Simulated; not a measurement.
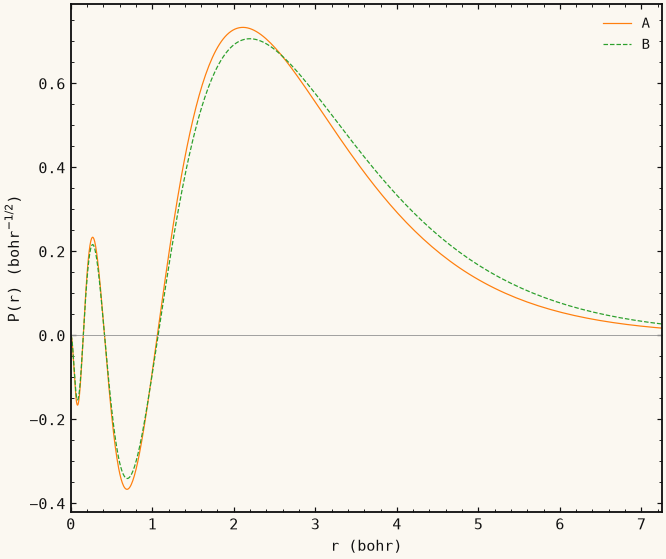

The protactinium ion Pa²⁺ was computed in two configurations: [Rn] 5f1 6d1 7s1 (open shells shared over both j by 2j + 1); [Rn] 6d1 7s2 (open shells shared over both j by 2j + 1). The calculation used the in-house radial solver at this level: Dirac Kohn-Sham, PBE, spin-unpolarised, spherical densities, finite nucleus.

The plot shows P(r) = r R(r) of the 6d3/2 orbital in both runs (large components where relativistic).

Assign A and B.

Answer. A is [Rn] 6d1 7s2 (open shells shared over both j by 2j + 1) (⟨r⟩ = 2.45 bohr, eigenvalue −19.1 eV); B is [Rn] 5f1 6d1 7s1 (open shells shared over both j by 2j + 1) (⟨r⟩ = 2.59 bohr, eigenvalue −16.7 eV). The orbital is smaller where the other electrons screen the nucleus less.

Timing: of two timed runs behind this, the shorter took 0.15 s of wall time and the longer 0.16 s, on one thread (processor not recorded).
